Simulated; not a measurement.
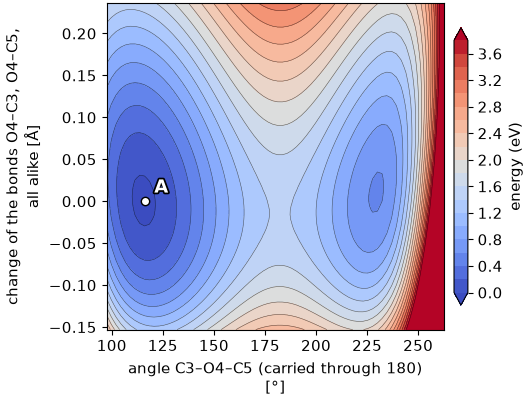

C3H9BO, SMILES BCCOC. 
- Coordinates scanned: (1) angle C3–O4–C5 (carried through 180); (2) change of the bonds O4–C3, O4–C5, all alike.
- Nothing is relaxed (all other coordinates rigid).
- The scan uses a 15 × 15 grid.
- Points are written as (first, second).
- Energies are in eV, from the lowest grid point.
- Level of theory: RHF/def2-SVP.

Drawn: filled contours, one colour for all values above the top of the scale, the point A. Between grid points the surface is interpolated.

### What is the easiest way out of the well at A, and how high is the barrier?

The easiest path leads from the well at about (116°, 0.00 Å) to the well at about (230°, 0.01 Å), about 0.61 eV higher. Its highest point lies about 1.5 eV above the bottom of the first well on the interpolated surface, at about (183°, −0.01 Å). Seen from the upper well the barrier is about 0.84 eV. The start is the relaxed structure and all else is held, so a fully relaxed path at this level can only be lower.

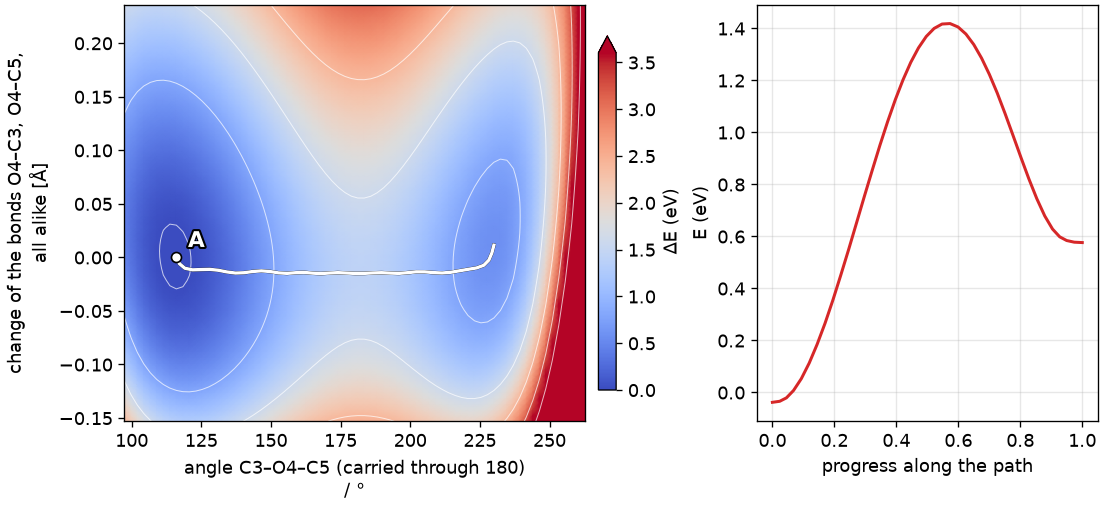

In the figure: a smooth colour map with a few white contour lines, a line along the lowest path, one colour for all values above the top of the scale, the energy along the path at the right. Between grid points the surface is interpolated.

Timing: a run of the calculation behind this (14 atoms in its input) took 16 min (wall time) on one thread of Intel Xeon Platinum 8259CL (Skylake/Cascade Lake). The command was `dft run input.yaml --threads 1 --pin off --max-ram 2560MiB --backend cpu --events-out ev --progress --plain --runs-dir out`. The host was shared, and the program was a development build.
